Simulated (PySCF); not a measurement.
## Atomic calculation for Ne⁺

Ne⁺, configuration 1s2 2s2 2p4 3s1, multiplicity 2. Computed at this level: unrestricted CAM-B3LYP, aug-cc-pwCVQZ, non-relativistic, point nucleus (PySCF).

### Input file
```python
from pyscf import gto, scf, dft, mp, cc
import basis_set_exchange as bse
mol = gto.M(atom="Ne 0 0 0", charge=1, spin=1, symmetry="D2h",
            basis=gto.basis.parse(bse.get_basis("aug-cc-pwCVQZ", elements=["Ne"], fmt="nwchem")))
mf = dft.UKS(mol, xc="CAMB3LYP")
mf.irrep_nelec = {'Ag': (2, 3), 'B1u': (1, 0), 'B2u': (1, 1), 'B3u': (1, 0)}
mf.kernel()
```

The script is an equivalent of what the driver set up; the driver started from orbitals of its own, so the log can be shorter than this script's would be, and it computed the properties (radii, ⟨L²⟩, response) afterwards. It held the occupations shell by shell, which the script's counts by irreducible representation don't always enforce.

Hardware: 1 CPU thread, shared host.

### The program's output (extracts)
```
damping factor = 0
level_shift factor = 0
DIIS = <class 'pyscf.scf.diis.CDIIS'>
diis_start_cycle = 1
diis_space = 10
diis_damp = 0
SCF conv_tol = 1e-09
SCF conv_tol_grad = None
number electrons alpha = 5  beta = 4
XC functionals = CAMB3LYP
    T. Yanai, D. P. Tew, and N. C. Handy.,  Chem. Phys. Lett. 393, 51 (2004)
cycle= 1 E= -127.139176414634  delta_E= -0.00848  |g|= 0.0168  |ddm|= 0.371
cycle= 2 E= -127.139254100331  delta_E= -7.77e-05  |g|= 0.00213  |ddm|= 0.0449
cycle= 3 E= -127.139256535549  delta_E= -2.44e-06  |g|= 0.000234  |ddm|= 0.0103
cycle= 4 E= -127.139256585465  delta_E= -4.99e-08  |g|= 6.1e-05  |ddm|= 0.00108
cycle= 5 E= -127.139256587967  delta_E= -2.5e-09  |g|= 1.52e-05  |ddm|= 0.000147
cycle= 6 E= -127.139256588194  delta_E= -2.27e-10  |g|= 1.74e-06  |ddm|= 3.95e-05
converged SCF energy = -127.139256588194  <S^2> = 1.7512919  2S+1 = 2.8293405
```

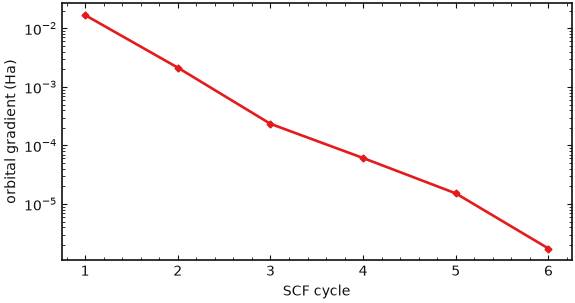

*Convergence: orbital gradient against the SCF cycle.*

The residual falls at every step. It goes from 0.017 to 1.7×10⁻⁶ in 6 steps.

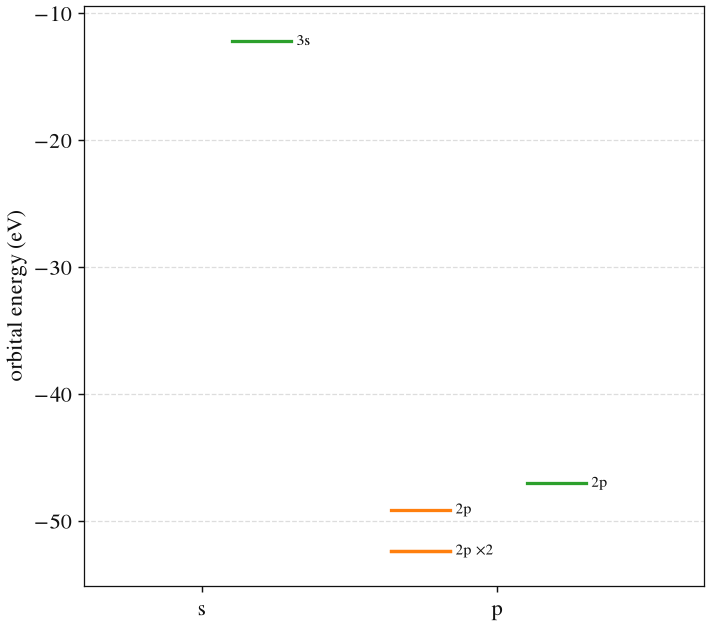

*Orbital energies of the mean field, from the top down to −52.4 eV, by angular momentum, α spin at the left of each column and β at the right; ×n counts the orbitals under one label. Empty levels that the record names by l alone aren't drawn.*

The highest filled orbital is 3s β at −12.2 eV, the lowest empty one p β at −36.6 eV.

### Summary

- outcome: converged
- total energy: −127.139257 hartree
- kinetic energy: 126.969426 hartree
- ⟨S²⟩: 1.751
- ⟨L²⟩: 2.01
- SCF iterations: 6
- CPU time: 5.4 s (integrals apart)

### Remarks

The driver held the occupations shell by shell, and empty p levels lie below the filled 3s. This is not the ground configuration of the species. ⟨S²⟩ is 1.75 where a pure state of this multiplicity has 0.75, so the determinant is spin-contaminated.
